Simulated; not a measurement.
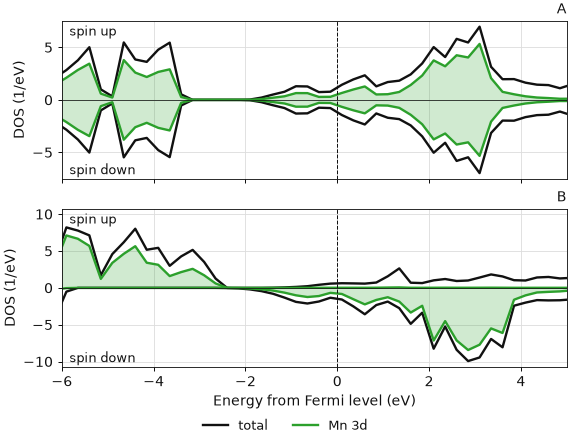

Spin-resolved densities of states of Mn₂AsO₄, space group Pbam, 14 atoms in the cell, a structure borrowed from another compound, cell charge −1 e, in two magnetic states on the same cell (spin down negative; each from its own Fermi level). DFT with PBE, PAW plane waves, Ueff = 4.53 eV on Mn d, spin-polarised, 4×2×7 k mesh, 420 eV cutoff.

Which panel is which state: ferromagnetic and antiferromagnetic?

Answer. A is antiferromagnetic (net moment 0.0 μB, local moments 17.7 μB in all, metal); B is ferromagnetic (net moment 17.8 μB, local moments 18.4 μB in all, metal). Unequal spin channels mark a net moment; equal ones mean that moments cancel or are absent.

Which of these states is lowest in energy?

Answer. The antiferromagnetic one; the ferromagnetic state lies 11 meV an atom higher. Other orders weren't compared here.

The structure was built from a prototype or by substitution, so it need not be a known phase. The atoms aren't at rest in this cell (largest force 3.2 eV/Å), so the relaxed material can differ. The cell carries a charge of -1 e on a uniform background.

Of two timed runs behind this (inputs of 14 atoms), the shorter took 79 s of wall time and the longer 86 s, on 2 threads (processor not recorded). The program was a development build.
